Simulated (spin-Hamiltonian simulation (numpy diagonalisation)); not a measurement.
# χT and magnetisation of Ni²⁺

Computed from a spin Hamiltonian for Ni²⁺ in a powder, as isolated centres without exchange between them. Spin S = 1; g = 2.2996, 2.3019 and 2.3247 along x, y and z; D = 19700 MHz. χ is taken as moment over field at 1 T.

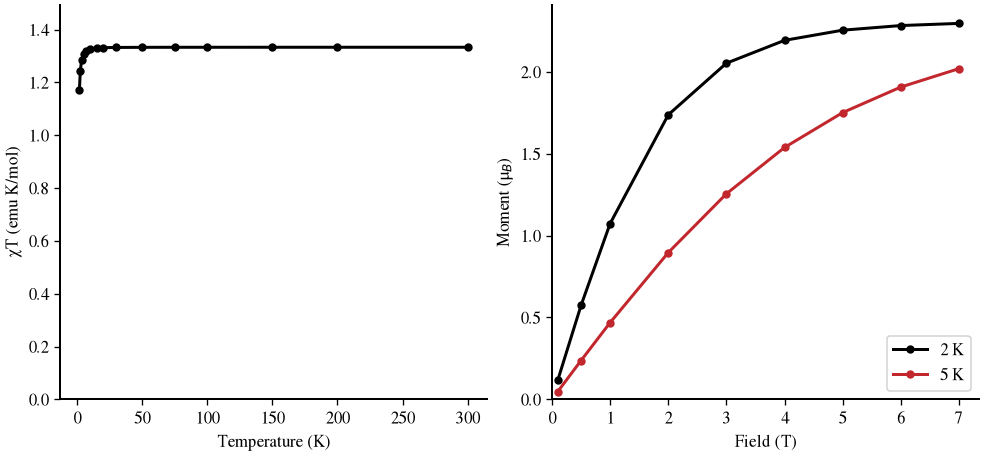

At 300 K χT is 1.333 emu K/mol, an effective moment of 3.27 μ_B. Free spins with S = 1 and these g values give the same: N_A μ_B² g² S(S + 1)/3k_B = 1.333. On cooling to 1.8 K it falls by 12 %. The field of 1 T used here begins to saturate the spins at such temperatures, which accounts for it. At 2 K and 7 T the moment is 2.30 μ_B, close to the saturation value g S = 2.31 μ_B.
